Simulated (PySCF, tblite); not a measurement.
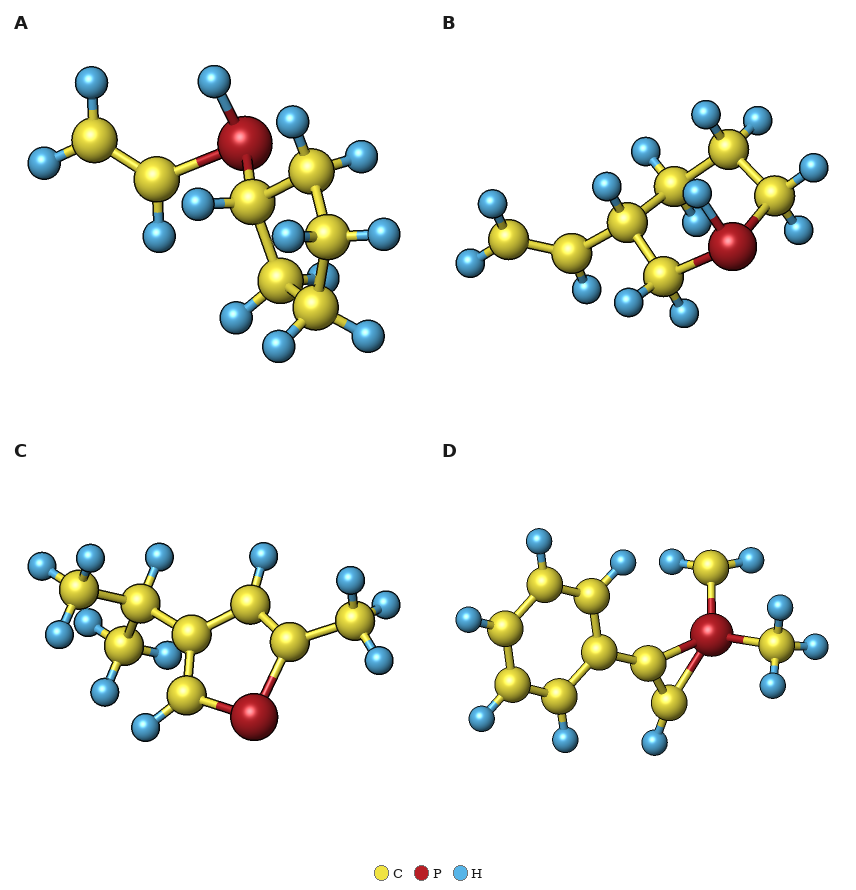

(Drawn from a calculation with PySCF and tblite.)

```xyz
21
charge 0, multiplicity 1
C     3.6960    0.2416    0.4971
C     2.6528    0.3656   -0.3078
P     1.4730   -0.9585   -0.6957
C    -0.0480   -0.2020    0.0876
C    -1.1599   -1.2367    0.2527
C    -2.4143   -0.3864    0.4562
C    -2.1731    0.9021   -0.3521
C    -0.7031    0.8584   -0.8005
H     3.8938   -0.6759    1.0284
H     4.3980    1.0453    0.6546
H     2.4842    1.2859   -0.8557
H     1.7964   -1.7555    0.4114
H     0.2144    0.2279    1.0613
H    -1.2449   -1.8262   -0.6633
H    -0.9776   -1.9194    1.0823
H    -2.5298   -0.1501    1.5149
H    -3.3127   -0.9094    0.1315
H    -2.8381    0.9584   -1.2131
H    -2.3612    1.7797    0.2659
H    -0.6374    0.5426   -1.8446
H    -0.2174    1.8295   -0.7118
```

Question: Which picture belongs to the input above?

Answer: A. The file holds C7H13P, `C=CPC1CCCC1`.

One of the runs behind this, the PBE0/pcSseg-1 NMR shielding run (21 atoms in its input), took 1.7 min (wall time) on one thread (processor not recorded).
